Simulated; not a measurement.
Below: the magnon branches of 1 ML Co on Ta(110), 2 substrate layers.

Method: PBE; plane-wave spin-polarised DFT, collinear, PAW, exchange couplings from one run's states; PAW set soft_1. Settings: cutoff 420 eV, 12×12×1 k-mesh, Fermi-Dirac occupations, smearing width 0.05 eV, search for lower states off, 22×22×1 mesh for the sums, bands up to c33, strain -0.02, strain kind isotropic, PAW set soft 1, starting moments 0 0 1.7 μB. The run is spin-polarised, with a total moment of 1.45 μB a cell. Functional: PBE. The state is ferromagnetic and need not be the lowest. Couplings at constrained moments. Left out of this account: 1 Monte Carlo run that failed a check (kept pairs that miss the full mean field or do not join the spins in all directions, a cold end out of equilibrium, or a doubtful anisotropy). The program's own search for lower states was off in the run that this rests on.

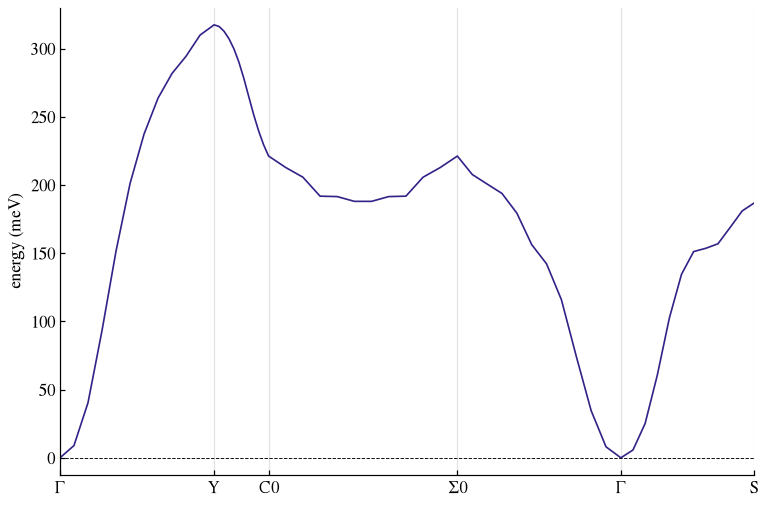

Magnon branches along the path.

Q: What does this show?

Without anisotropy a common turn of all spins costs nothing, so the lowest branch starts at zero at Γ. It rises as q², as in a ferromagnet. The highest branch reaches 317 meV on this path, at Y. No branch goes negative on this path.

Adiabatic magnons with no anisotropy gap and no damping. The magnon branches at the labelled points (meV):

| point | branch 1 |
| --- | --- |
| Γ | 0.0 |
| Y | 317.4 |
| C0 | 221.2 |
| Σ0 | 221.2 |
| Γ | 0.0 |
| S | 186.9 |

Run time: 5.1 min on 4 threads of Arm Neoverse V2, shared host (SCF, exchange couplings and bands, PBE, spin-polarised, Ta2Co, 3 atoms, k-mesh 12×12×1, cutoff 420 eV).

[Hosts, paths, dates, database ids (printed as entryN), source tags and the programs' standing remarks are cut or masked in the printed files.]

[Where a cell is said to come from a database of computed structures, the database is the Materials Project.]
